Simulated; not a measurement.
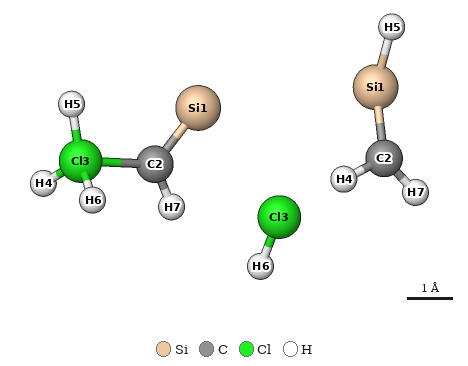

Two geometries of CH4ClSi (charge +1), drawn at one scale. One is the start of a relaxation, the other its converged end. Style: ball-and-stick. Shown at a tilt.

All numbers below come from RKS PBE-D4/def2-SVP. Settings: force threshold 0.03 eV/Å; at most 250 steps.

**Which one is relaxed?**

The right one is the relaxed one. After 39 accepted moves (41 points after the start) the energy has fallen by 1075.3 kJ/mol. Largest force component: 5.2 eV/Å at the start, 0.01 eV/Å at the end. The line search rejected the trial steps at points 32, 35 of the run, counted from 0. H5 moves most after the best rigid fit: 2.89 Å. Largest moves by element: H 2.89 Å, Cl 1.90 Å, Si 1.36 Å, C 0.19 Å. Near-neighbour distances that change, for instance: Cl3–H5 1.330 → 5.367 Å, Si1–H5 3.263 → 1.504 Å, C2–Cl3 1.917 → 3.389 Å, Si1–Cl3 3.142 → 4.526 Å. New bonds form: C2–H4 (2.52 → 1.13 Å), Si1–H5 (3.26 → 1.50 Å). Bonds break: C2–Cl3 (1.92 → 3.39 Å), Cl3–H4 (1.33 → 2.29 Å), Cl3–H5 (1.33 → 5.37 Å). Bond angles that change, for instance: Si1–C2–H7 113.4° → 123.2°.

The run behind this (7 atoms in its input) took 16 s (wall time) on 2 threads of AMD EPYC 9B45. Command: `dft run in.yaml --threads 2 --pin off --events-out ev --progress --plain --max-ram 4352MiB`. The host was shared with other jobs. The program was a development build.
